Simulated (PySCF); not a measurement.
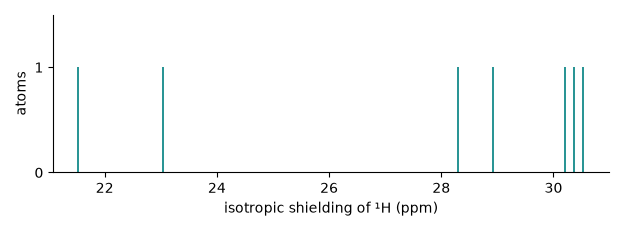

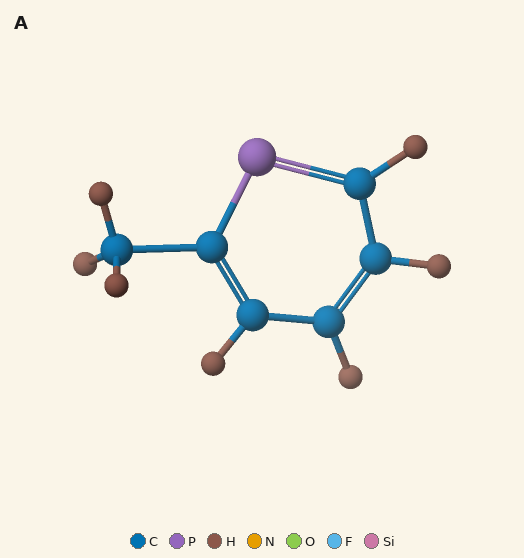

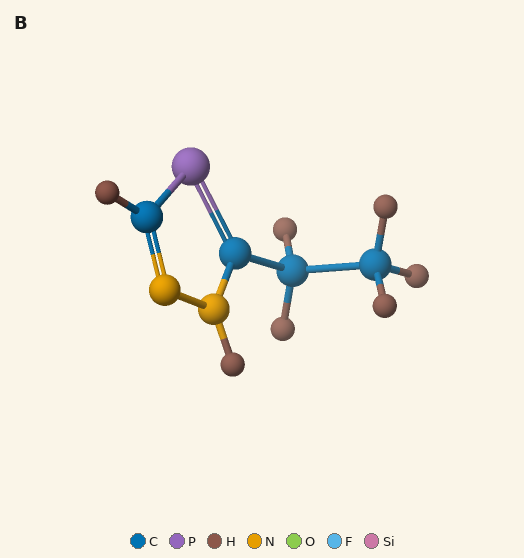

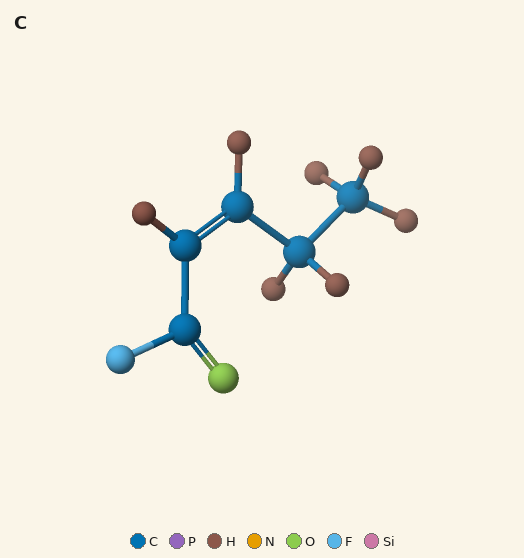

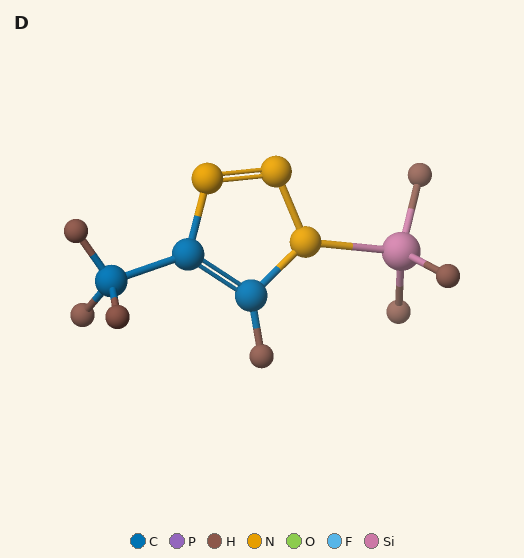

The sticks are computed shieldings of one of the molecules, for one fixed geometry (GFN2-xTB) with near-equal lines merged to their mean. Low shielding means a high chemical shift. Method: GIAO PBE0/pcSseg-1 NMR shielding, non-relativistic, gas phase (PySCF 2.14.0).

Match the spectrum to a structure.

B, `CCc1[nH]ncp1`. Its 7 H atoms give lines at 21.53, 23.03, 28.30, 28.93, 30.21, 30.37, 30.53 ppm.

The geometry is semi-empirical. Around P, Si such bond lengths and angles can be off by a tenth of an ångström or more and by several degrees, and values that hang on the shape move with them.

Timing: 4 timed runs behind this (PBE0/pcSseg-1 NMR shielding; inputs of 14 atoms) took 58 to 68 s of wall time each, on one thread (processor not recorded).
